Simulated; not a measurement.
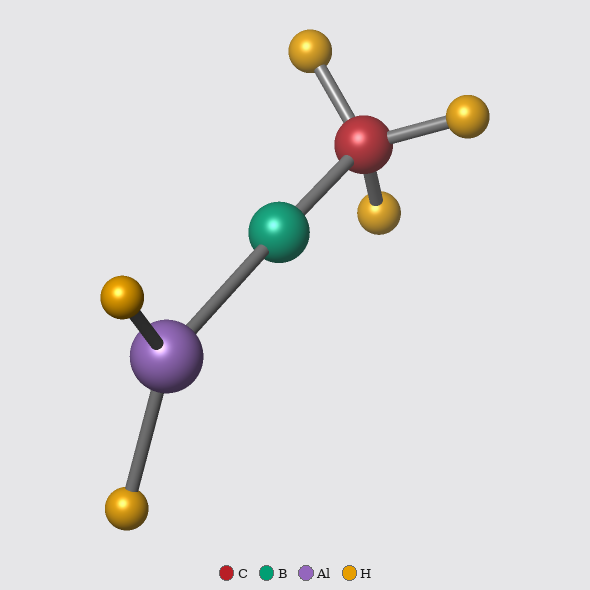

Ball-and-stick drawing of a structure. Every bond is drawn as one stick, whatever its order.

The species is neutral and a spin doublet. The geometry was computed by an optimisation with PBE0-D4/def2-TZVP. No frequency run is at hand to confirm it as a minimum.

### What is the molecular formula?

CH5AlB, 8 atoms: 1 carbon, 5 hydrogen, 1 aluminium and 1 boron.

### Which point group does it belong to?

Cs.

### What is its SMILES?

C[B][AlH2]

### How many bonds of each kind are drawn?

3 C–H, 2 Al–H, 1 C–B, 1 Al–B.

A run of the PBE0-D4/def2-TZVP relaxation behind this (8 atoms in its input) took 29 s on 2 threads of Arm Neoverse V1. The host was shared with other jobs. The program was a development build.
